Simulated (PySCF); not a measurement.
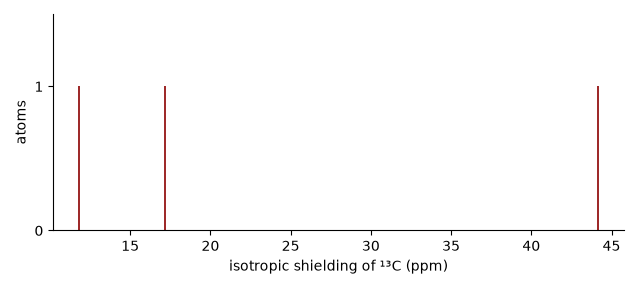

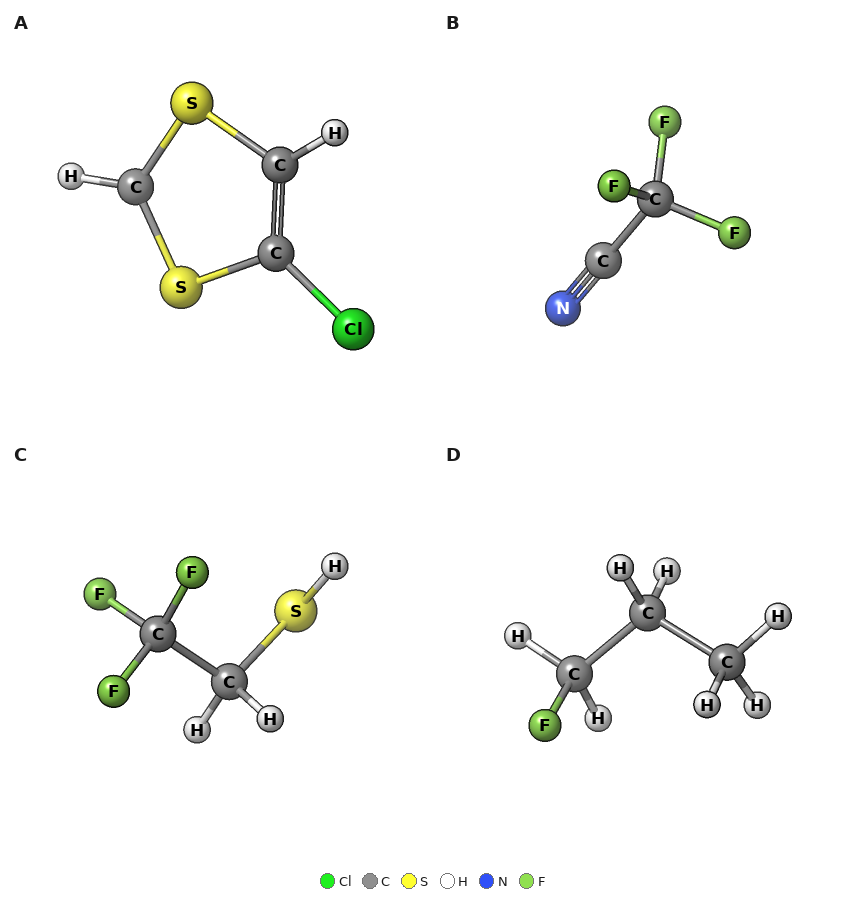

The sticks are computed shieldings of one of the molecules, for one fixed geometry (PBE0-D3(BJ)/def2-SVP) with near-equal lines merged to their mean. Low shielding means a high chemical shift. Method: GIAO KT3/pcSseg-2 NMR shielding, non-relativistic, gas phase (PySCF 2.14.0).

Which molecule gives this pattern?

A, `Clc1cs[cH+]s1`. Its 3 C atoms give lines at 11.8, 17.2, 44.1 ppm.

Timing: 4 timed runs behind this (KT3/pcSseg-2 NMR shielding; inputs of 6 to 11 atoms) took 35 to 48 s of wall time each, on one thread (processor not recorded).
